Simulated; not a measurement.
# The TiSi2P4 monolayer between two gates

How does the TiSi2P4 monolayer take up charge from its gate?

Calculated with an electronic-structure code; plane-wave DFT, PBE-D3(BJ), built-in PAW.

## (1) Starting point

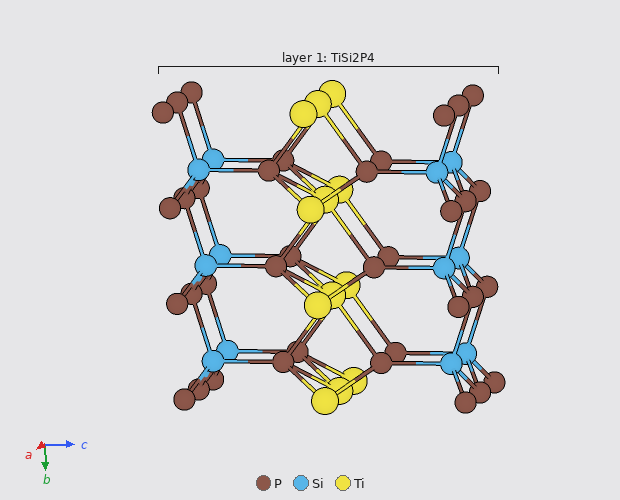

The starting structure, seen from the side, with the c axis across the page (phosphorus brown, silicon blue, titanium yellow). 2×3×1 cells are drawn. Bonds to atoms that aren't drawn are left out. Some periodic images of atoms are drawn too.

The cell holds 7 atoms: 4 P, 2 Si and 1 Ti. Cell: a = 3.480 Å, b = 3.480 Å, c = 47.951 Å, α = 90.0°, β = 90.0°, γ = 120.0°. Vacuum lies along c.

## (2) Relaxing the slab

The starting cell is a guess, so the in-plane lattice and the atoms are relaxed first, with the slab cut off from its images along the normal.

input.yaml reads:

```yaml
crystal:
  lattice:
    - [3.48, 0.0, 0.0]
    - [-1.74, 3.0137684052, 0.0]
    - [0.0, 0.0, 47.9505076789]
  atoms:
    - { symbol: P, position: [0.0, 0.0, 0.4118830218] }
    - { symbol: Si, position: [0.3333333333, 0.6666666667, 0.4253226655] }
    - { symbol: P, position: [0.3333333333, 0.6666666667, 0.4693263706] }
    - { symbol: Ti, position: [0.0, 0.0, 0.5] }
    - { symbol: P, position: [0.3333333333, 0.6666666667, 0.5306736294] }
    - { symbol: Si, position: [0.3333333333, 0.6666666667, 0.5746773345] }
    - { symbol: P, position: [0.0, 0.0, 0.5881169782] }
  periodic: [true, true, false]
kpoints:
  mp_grid: { grid: [12, 12, 1] }
hamiltonian:
  xc: pbe
  dispersion: d3bj
scf:
  occupations: { method: fermi_dirac, width: 0.05 }
  convergence: { dr2_threshold: 1.0e-09 }
relax:
  f_tol: 0.004
  max_steps: 90
  cell: {}
output:
  write_potential: true
  write_density: true
  volumetric_format: npy
```

On the command line:

```bash
dft run input.yaml --threads 4 --pin off --max-ram 12288MiB --backend cpu --events-out ev --progress --plain --runs-dir out
```

Numbers of over 12 decimals in the logs are rounded to 6 here.

Log:

```text
Warning: relax.cell: scf.convergence.dr2_threshold = 1e-9 eV is looser than the 2.05627596295e-10 eV advised for a relaxation that steers and ends on the stress (1e-10 eV for each atom of the cell: 7, times the square of relax.cell.stress_2d_tol = 0.05 N/m over 18.5 Å (the atoms' height at the walk's start and 5 Å past either face), 2.710e-2 GPa, over a crystal's default 0.05). What an SCF threshold leaves in a stress goes as its square root, and in the free energy as the threshold itself, and one threshold admits the most on a small cell: [figures from the program's tests cut] Set scf.convergence.dr2_threshold to 2.05627596295e-10 eV or tighter. [rest of the remark cut]
Engine: dft, aarch64-unknown-linux-gnu
Pseudopotentials: kind: paw
Pseudopotential: P, paw, valence charge 5, recommended cutoff 420 eV (normal), P.paw
Pseudopotential: Si, paw, valence charge 4, recommended cutoff 420 eV (normal), Si.paw
Pseudopotential: Ti, paw, valence charge 12, recommended cutoff 420 eV (normal), Ti.paw
Functional definition: PBE
  parameter kappa = 0.804
  parameter beta = 0.066725
  exchange = pbe_x(kappa = kappa, mu = beta*pi^2/3)
  correlation = pbe_c(beta = beta)
Crystal: 7 atoms, lattice volume = 502.901 Å³
Basis set: ecut = 420 eV, 9815 PW (Γ), exchange–correlation on 48×48×648 points (8 copies of the dense FFT grid, shifted against one another)
Bands: 27, of which v1, the nominal top of the filled ones, is band 20 counted from 1 (19 counted from 0)
Symmetry: 12 space group operations
Space group: P-6m2 (ITA 187), of the structure as read, at distance tolerance 8.0e-5 Å
k-points: 19 of 144 (time reversal used)
Non-local potential: P, projectors of the file, l = 0: 2, l = 1: 2, l = 2: 2
Non-local potential: Si, projectors of the file, l = 0: 2, l = 1: 2, l = 2: 2
Non-local potential: Ti, projectors of the file, l = 0: 3, l = 1: 2, l = 2: 3, l = 3: 1
PAW form: soft (Blöchl's): semilocal exchange-correlation on the pseudo side does not see the compensation charge
PAW one-centre angular grid: P, 110 points (default); XC on 64 Gauss nodes
PAW one-centre angular grid: Si, 110 points (default); XC on 64 Gauss nodes
PAW one-centre angular grid: Ti, 590 points (default); XC on 64 Gauss nodes
Initial density: superposition of atomic densities (neutral atoms: chi_scale 0, normalization atom), corrected by the library's trained network
Initial wavefunctions: pseudopotential atomic-orbital guess
Functional: x = pbe(κ = 0.804, μ = 0.219515), c = pbe(β = 0.066725)
SCF iter   1: F=—  HF=-6797.104490 eV  |F-HF|=—  |Δ(HF+E_count)|=         —  Δρ=3.36e-3  dr2=8.64e-2  ethr=1.77e-3  ⟨swp⟩=15.5  Hψ=4688  notcnv=0  defer=1
preconditioner: auto → LDOS  [metal: Δε(μ)=0.110 eV  Ē_g=7.830 eV  σ=0.050 eV  W_gap=0.43  n_scr=26 (ndim 8)  ℏωp=9.4 eV  f_vac=0.733  D(μ)=0.85/eV (n_scr^D=8)  β→1.0]
SCF iter   2: F=—  HF=-6797.128344 eV  |F-HF|=—  |Δ(HF+E_count)|=   2.39e-2  Δρ=2.52e-3  dr2=3.53e-1  ethr=2.16e-4  ⟨swp⟩=4.9  Hψ=1386  notcnv=0  defer=17  recentre
SCF iter   3: F=—  HF=-6797.098340 eV  |F-HF|=—  |Δ(HF+E_count)|=   3.00e-2  Δρ=1.44e-3  dr2=1.96e-2  ethr=2.16e-4  ⟨swp⟩=4.1  Hψ=972  notcnv=0  defer=17
SCF iter   4: F=—  HF=-6797.097859 eV  |F-HF|=—  |Δ(HF+E_count)|=   4.81e-4  Δρ=2.91e-4  dr2=8.22e-4  ethr=4.89e-5  ⟨swp⟩=2.1  Hψ=881  notcnv=0  defer=17
SCF iter   5: F=—  HF=-6797.097757 eV  |F-HF|=—  |Δ(HF+E_count)|=   1.03e-4  Δρ=5.65e-5  dr2=3.24e-5  ethr=2.06e-6  ⟨swp⟩=3.3  Hψ=1074  notcnv=0  defer=17
SCF iter   6: F=—  HF=-6797.097900 eV  |F-HF|=—  |Δ(HF+E_count)|=   1.44e-4  Δρ=3.08e-5  dr2=1.22e-5  ethr=8.10e-8  ⟨swp⟩=3.4  Hψ=1117  notcnv=0  defer=17
SCF iter   7: F=—  HF=-6797.097906 eV  |F-HF|=—  |Δ(HF+E_count)|=   5.31e-6  Δρ=1.11e-5  dr2=7.95e-7  ethr=3.05e-8  ⟨swp⟩=2.3  Hψ=780  notcnv=0  defer=17
SCF iter   8: F=—  HF=-6797.098005 eV  |F-HF|=—  |Δ(HF+E_count)|=   9.93e-5  Δρ=3.79e-6  dr2=1.03e-7  ethr=1.99e-9  ⟨swp⟩=3.4  Hψ=1063  notcnv=0  defer=17
SCF iter   9: F=—  HF=-6797.098005 eV  |F-HF|=—  |Δ(HF+E_count)|=   2.95e-7  Δρ=1.16e-6  dr2=7.38e-9  ethr=2.58e-10  ⟨swp⟩=3.4  Hψ=1089  notcnv=0  defer=17
SCF iter  10: F=-6797.098005 eV  HF=-6797.098005 eV  |F-HF|=2.80e-9  |Δ(HF+E_count)|=   5.13e-8  Δρ=2.48e-7  dr2=2.64e-10  ethr=2.50e-12  ⟨swp⟩=13.3  Hψ=4560  notcnv=0
SCF 1 converged in 10 iterations: F = -6797.098005 eV  dr2 = 2.64e-10
  greatest PAW one-centre occupation: 0.999 electrons in one spin orbital (limit 2), on the Ti atom at site 3 (counted from 0), in its partial waves of l = 0
relax step   1: F+E_penalty+E_count = -6797.09800534 eV  Δ(F+E_penalty+E_count) = +0.000e0 eV  max|allowed force component| = 3.556e0 eV/Å  Δτ_max = 0.0000 Å  P = +14.022 N/m  Ω = 502.901 Å³  fix = [c, alpha, beta]  reactions: c +0.000 N/m  (10 SCF iters, accepted)
Crystal: 7 atoms, lattice volume = 507.978 Å³
Basis set: ecut = 420 eV, 9911 PW (Γ), exchange–correlation on 48×48×648 points (8 copies of the dense FFT grid, shifted against one another)
Initial density: handed on by an earlier stage of this run
Initial wavefunctions: those handed on with the density
iter 1 solved again at ethr=9.05e-4 eV; its pass at ethr=3.10e-3 eV (dr2=3.62e-1 eV) is discarded
SCF iter   1: F=—  HF=-6798.575813 eV  |F-HF|=—  |Δ(HF+E_count)|=         —  Δρ=5.69e-3  dr2=3.48e-1  ethr=9.05e-4  ⟨swp⟩=1.7  Hψ=4761  notcnv=0
preconditioner: auto → LDOS  [metal: Δε(μ)=0.085 eV  Ē_g=7.680 eV  σ=0.050 eV  W_gap=0.40  n_scr=26 (ndim 8)  ℏωp=9.3 eV  f_vac=0.726  D(μ)=0.66/eV (n_scr^D=6)  β→1.0]
SCF iter   2: F=—  HF=-6798.811385 eV  |F-HF|=—  |Δ(HF+E_count)|=   2.36e-1  Δρ=8.02e-3  dr2=1.62e0  ethr=8.69e-4  ⟨swp⟩=6.1  Hψ=1649  notcnv=0  recentre
SCF iter   3: F=—  HF=-6798.520426 eV  |F-HF|=—  |Δ(HF+E_count)|=   2.91e-1  Δρ=2.20e-3  dr2=7.72e-2  ethr=8.69e-4  ⟨swp⟩=4.9  Hψ=1411  notcnv=0  defer=21
SCF iter   4: F=—  HF=-6798.509488 eV  |F-HF|=—  |Δ(HF+E_count)|=   1.09e-2  Δρ=8.13e-4  dr2=1.54e-2  ethr=1.93e-4  ⟨swp⟩=3.9  Hψ=1015  notcnv=0  defer=21
SCF iter   5: F=—  HF=-6798.508018 eV  |F-HF|=—  |Δ(HF+E_count)|=   1.47e-3  Δρ=1.65e-4  dr2=1.18e-4  ethr=3.84e-5  ⟨swp⟩=2.6  Hψ=847  notcnv=0  defer=21
SCF iter   6: F=—  HF=-6798.508096 eV  |F-HF|=—  |Δ(HF+E_count)|=   7.88e-5  Δρ=5.44e-5  dr2=2.46e-5  ethr=2.95e-7  ⟨swp⟩=3.3  Hψ=1124  notcnv=0  defer=21
SCF iter   7: F=—  HF=-6798.508269 eV  |F-HF|=—  |Δ(HF+E_count)|=   1.73e-4  Δρ=1.61e-5  dr2=5.28e-6  ethr=6.14e-8  ⟨swp⟩=3.0  Hψ=984  notcnv=0  defer=21
SCF iter   8: F=—  HF=-6798.508268 eV  |F-HF|=—  |Δ(HF+E_count)|=   5.34e-7  Δρ=4.67e-6  dr2=2.60e-7  ethr=1.32e-8  ⟨swp⟩=2.8  Hψ=907  notcnv=0  defer=21
[...]
SCF iter   8: F=—  HF=-6798.802770 eV  |F-HF|=—  |Δ(HF+E_count)|=   2.84e-7  Δρ=1.93e-6  dr2=1.55e-8  ethr=3.90e-10  ⟨swp⟩=3.2  Hψ=1098  notcnv=0  defer=27
SCF iter   9: F=—  HF=-6798.802771 eV  |F-HF|=—  |Δ(HF+E_count)|=   6.81e-8  Δρ=6.54e-7  dr2=3.31e-9  ethr=3.87e-11  ⟨swp⟩=3.1  Hψ=1102  notcnv=0  defer=27
SCF iter  10: F=-6798.802771 eV  HF=-6798.802771 eV  |F-HF|=2.35e-9  |Δ(HF+E_count)|=   5.78e-9  Δρ=1.49e-7  dr2=1.36e-10  ethr=2.50e-12  ⟨swp⟩=11.4  Hψ=4035  notcnv=0
SCF 3 converged in 10 iterations: F = -6798.802771 eV  dr2 = 1.36e-10
relax step   3: F+E_penalty+E_count = -6798.80277055 eV  Δ(F+E_penalty+E_count) = -2.944e-1 eV  max|allowed force component| = 5.288e-1 eV/Å  Δτ_max = 0.1946 Å  P = +1.399 N/m  Ω = 506.893 Å³  energy of the carried Pulay correction = -1.448e-4 eV  fix = [c, alpha, beta]  reactions: c +0.000 N/m  (10 SCF iters, accepted)
[...]
relax step   4: F+E_penalty+E_count = -6798.83449145 eV  Δ(F+E_penalty+E_count) = -3.172e-2 eV  max|allowed force component| = 1.366e-1 eV/Å  Δτ_max = 0.0710 Å  P = -0.222 N/m  Ω = 510.283 Å³  energy of the carried Pulay correction = -2.670e-4 eV  fix = [c, alpha, beta]  reactions: c -0.000 N/m  (11 SCF iters, accepted)
[...]
relax step   5: F+E_penalty+E_count = -6798.83564884 eV  Δ(F+E_penalty+E_count) = -1.157e-3 eV  max|allowed force component| = 3.559e-2 eV/Å  Δτ_max = 0.0070 Å  P = -0.009 N/m  Ω = 509.876 Å³  energy of the carried Pulay correction = -2.524e-4 eV  fix = [c, alpha, beta]  reactions: c -0.000 N/m  (9 SCF iters, accepted)
[...]
relax step   6: F+E_penalty+E_count = -6798.83571269 eV  Δ(F+E_penalty+E_count) = -6.385e-5 eV  max|allowed force component| = 1.197e-3 eV/Å  Δτ_max = 0.0018 Å  P = +0.028 N/m  Ω = 509.932 Å³  energy of the carried Pulay correction = -2.544e-4 eV  fix = [c, alpha, beta]  reactions: c +0.000 N/m  (7 SCF iters, accepted)
Initial wavefunctions: pseudopotential atomic-orbital guess (no wavefunctions were taken with the density)
iter 1 solved again at ethr=7.96e-7 eV; its pass at ethr=3.10e-3 eV (dr2=3.18e-4 eV) is discarded
SCF iter   1: F=—  HF=-6798.835423 eV  |F-HF|=—  |Δ(HF+E_count)|=         —  Δρ=2.50e-5  dr2=1.37e-7  ethr=7.96e-7  ⟨swp⟩=5.2  Hψ=6262  notcnv=0
eigensolver tolerance schedule: the retry pair's looser diagonalisation over-reported the residual by 2331.20 of it (diagonalisation noise at 1.49 of the residual, at the tolerance the schedule requests for it); recorded, not acted on — ethr = c·dr2/N_el stays at c = 1.0e-1
preconditioner: auto → LDOS  [metal: Δε(μ)=0.089 eV  Ē_g=7.478 eV  σ=0.050 eV  W_gap=0.36  n_scr=26 (ndim 8)  ℏωp=9.3 eV  f_vac=0.718  D(μ)=0.96/eV (n_scr^D=8)  β→1.0]
SCF iter   2: F=—  HF=-6798.835974 eV  |F-HF|=—  |Δ(HF+E_count)|=   5.51e-4  Δρ=4.63e-6  dr2=2.82e-7  ethr=3.41e-10  ⟨swp⟩=5.5  Hψ=1884  notcnv=0
SCF iter   3: F=—  HF=-6798.835974 eV  |F-HF|=—  |Δ(HF+E_count)|=   4.83e-8  Δρ=1.96e-6  dr2=1.22e-7  ethr=3.41e-10  ⟨swp⟩=2.5  Hψ=903  notcnv=0
SCF iter   4: F=—  HF=-6798.835973 eV  |F-HF|=—  |Δ(HF+E_count)|=   1.11e-6  Δρ=8.27e-7  dr2=1.22e-8  ethr=3.04e-10  ⟨swp⟩=3.0  Hψ=877  notcnv=0
SCF iter   5: F=—  HF=-6798.835974 eV  |F-HF|=—  |Δ(HF+E_count)|=   8.87e-7  Δρ=2.92e-7  dr2=1.38e-9  ethr=3.05e-11  ⟨swp⟩=2.5  Hψ=828  notcnv=0
SCF iter   6: F=-6798.835974 eV  HF=-6798.835974 eV  |F-HF|=4.17e-8  |Δ(HF+E_count)|=   1.65e-7  Δρ=1.26e-7  dr2=1.09e-10  ethr=2.50e-12  ⟨swp⟩=14.5  Hψ=4524  notcnv=0
SCF 7 converged in 6 iterations: F = -6798.835974 eV  dr2 = 1.09e-10
relax step   7: F+E_penalty+E_count = -6798.83597441 eV  Δ(F+E_penalty+E_count) = -2.617e-4 eV  max|allowed force component| = 1.240e-3 eV/Å  Δτ_max = 0.0000 Å  P = +0.031 N/m  Ω = 509.932 Å³  fix = [c, alpha, beta]  reactions: c +0.000 N/m  stress off target by 3.14e-2 N/m on what of the cell is left free  SCF on the basis re-selected at this cell (its energy is not comparable with the rows above)  (6 SCF iters)
basis re-selected at this cell: Δ(F+E_penalty+E_count) = -2.617e-4 eV, ΔP = +0.003 N/m vs the last step (what re-selecting the basis moved, of the pressure what is left beyond the Pulay correction that the steps carried, after the strain that the cell walked since its last selection, with what the two solves' SCF thresholds leave and, on support functions, any second-order correction that the steps lacked; it is no m [...]
WARN: The input density's exchange-correlation potential varies sharply where the density is thin. Do not read a vacuum level from v_tot or v_xc, or from such a field of the output density. On a cell that repeats whose density bears no net charge and no dipole along the vacuum's axis use v_es (v_loc + v_h of the components); under efield.dipole_correction with no amplitude use v_es + v_field, which holds any external [...]
SCF converged after 6 iterations
Free energy (F): -6798.835974 eV
Harris-Foulkes:  -6798.835974 eV  (|F-HF|=4.17e-8)
Internal energy: -6798.827957 eV  (E = F + TS)
E sigma→0 (E₀):  -6798.831966 eV
Entropy (-TS):   -0.008017 eV (-1.145 meV/atom)
Fermi energy:    -5.555980 eV
--- Per-component energies (eV) ---
  E_band       = -692.841276
  E_kinetic    = 638.601535
  E_local      = -118104.236155  (includes V_loc(G=0)·N_el)
  E_nonlocal   = 194.909507
  E_hartree    = 58622.231347
  E_xc         = -455.782794
  E_vxc        = -460.995398  (∫ρ·V_xc dr)
  E_paw        = -4350.440113  (= ΣΔE_a)
  E_vpaw       = -205.582503  (= ΣTr[D̂ρ^β])
  E_aug_tail   = 0.000142  (compensation charges beyond the density's cutoff)
  E_ewald      = 56658.267192
  E_disp       = -2.378617  (pairwise vdW)
  E_smearing   = -0.008017  (= −TS)
  E_closure    = -0.000000  (closes the sum)
  Σ components = -6798.835974   (vs F -6798.835974, Δ=0.00e0)
--- Forces (eV/Å), atoms counted from 1 ---
  atom   1  P      0.00000000    -0.00000000     0.00124030
  atom   2  Si     0.00000000     0.00000000     0.00021227
  atom   3  P      0.00000000    -0.00000000    -0.00086825
  atom   4  Ti     0.00000000    -0.00000000     0.00000000
  atom   5  P     -0.00000000    -0.00000000     0.00086825
  atom   6  Si     0.00000000     0.00000000    -0.00021227
  atom   7  P      0.00000000    -0.00000000    -0.00124030
  max |Σ_I F_I| component: 5.27e-16 eV/Å
--- 2D stress c σ (N/m, compression-positive) ---
        0.031371      -0.000000       0.000000
        0.000000       0.031371       0.000000
        0.000000       0.000000       0.000000
  P = ½ c Tr σ = 0.0314 N/m
--- Band table (eV; the first three rows and the last of 19) ---
  k-point 0: bands = [... 16 lower, -6.3658, -6.3401, -5.5316, -5.5316, -4.7461, -2.7346, -2.7346, -2.5427, ... 3 higher]
  k-point 1: bands = [... 16 lower, -6.4812, -6.3525, -5.6794, -5.6443, -4.7264, -2.9176, -2.7790, -2.5603, ... 3 higher]
  k-point 2: bands = [... 16 lower, -6.4963, -6.4918, -6.1023, -5.9192, -4.8344, -3.1956, -3.1922, -2.5505, ... 3 higher]
  k-point 18: bands = [... 16 lower, -8.0508, -8.0492, -6.8010, -6.1476, -4.4869, -3.7283, -3.5434, -3.4268, ... 3 higher]
  the weakly bound empty levels are not read free of the cell's end (no_gap_told)
--- Relaxed structure (6 steps of the walk, 6 accepted, 1 SCFs on fresh bases) ---
  F+E_penalty+E_count = -6798.83597441 eV   max|allowed force component| = 1.240e-3 eV/Å   (the final SCF, on the basis selected at the relaxed cell)
  cell:  # Å, volume = 509.9320 Å³
    - [3.504243, 0.0, 0.0]
    - [-1.752121, 3.034763, 0.0]
    - [0.0, 0.0, 47.9505076789]
  atoms:
    - { symbol: P, position: [1.0573552618554978e-17, -5.1357255561990634e-17, 0.402636] }
    - { symbol: Si, position: [0.333333, 0.666667, 0.423714] }
    - { symbol: P, position: [0.333333, 0.666667, 0.470327] }
    - { symbol: Ti, position: [1.057355261855499e-17, -5.1357255561990634e-17, 0.5] }
    - { symbol: P, position: [0.333333, 0.666667, 0.529673] }
    - { symbol: Si, position: [0.333333, 0.666667, 0.576286] }
    - { symbol: P, position: [1.0573552618554978e-17, -5.1357255561990634e-17, 0.597364] }
```

It took 59 s on 4 threads of Arm Neoverse V1, shared host; peak memory 1 GiB.

Step by step:

```
step  energy less that of the first step (eV)  largest force component (eV/Å)  volume (Å³)
   1                                   0.0000                          3.5559       502.90
   2                                  -1.4104                          1.6113       507.98
   3                                  -1.7048                          0.5288       506.89
   4                                  -1.7365                          0.1366       510.28
   5                                  -1.7376                          0.0356       509.88
   6                                  -1.7377                          0.0012       509.93
  7*                                  -1.7380                          0.0012       509.93
```

Relaxation steps marked * repeat the geometry before them on a plane-wave basis chosen anew for their cell, so energy and pressure can jump there.

The run keeps the 12 symmetry operations that it works with, so distortions that break them were not tested.

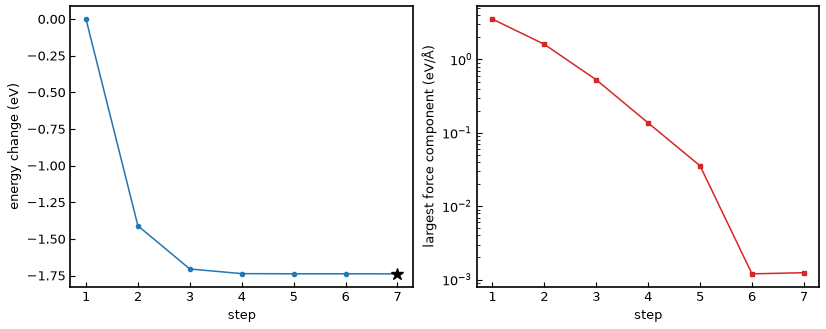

Energy and largest force along the relaxation. Stars mark steps on a basis chosen anew.

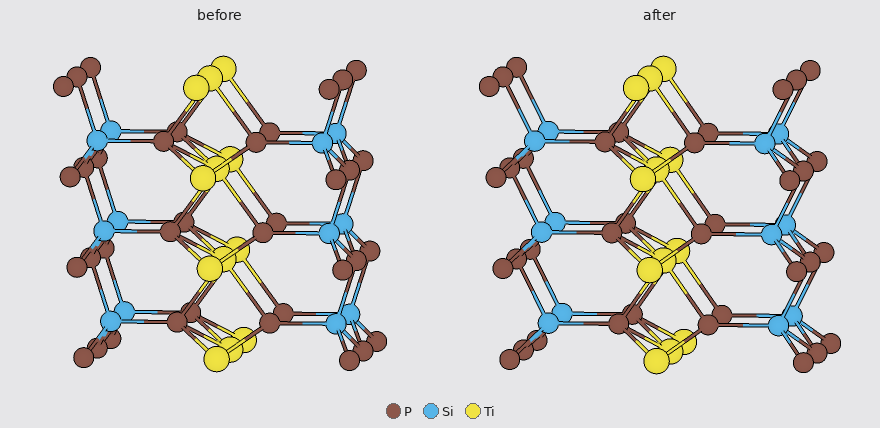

Before and after, at one scale. Bonds to atoms that aren't drawn are left out.

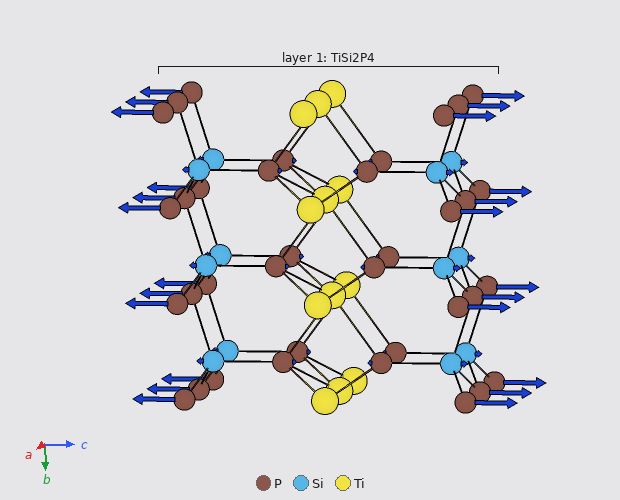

Displacements in the relaxation, exaggerated, measured against the changing cell; the longest in the cell stands for 0.44 Å. Bonds to atoms that aren't drawn are left out. 2×3×1 cells are drawn. Some periodic images of atoms are drawn too.

```
cell as run  before  after  change
      a (Å)   3.480  3.504  +0.7 %
      b (Å)   3.480  3.504  +0.7 %
```

The atoms that moved most (Å, along periodic axes as changes of fractional coordinates times the final cell, across vacuum about the mean position):

```
atom     dx     dy      dz  length
  P7  0.000  0.000   0.443   0.443
  P1  0.000  0.000  -0.443   0.443
 Si6  0.000  0.000   0.077   0.077
 Si2  0.000  0.000  -0.077   0.077
  P3  0.000  0.000   0.048   0.048
  P5  0.000  0.000  -0.048   0.048
```

Numbers from this step:

```yaml
energy_at_zero_smearing: -6798.8320 eV
```

The lattice constant a goes from 3.480 to 3.504 Å.

[end of part 1 of 4]

[Logs are printed without paths, hosts, clocks, repeated set-up lines and the standing remarks that a program may print on its own settings, such as how far it seeks lower states.]

[Hosts, paths, dates, database ids (printed as entryN), source tags and the programs' standing remarks are cut or masked in the printed files.]

[Maps of the electrostatic potential energy from the program leave out the sawtooth potential of an applied field or a dipole correction, so their vacuum need not be flat; planar profiles and work functions include it.]
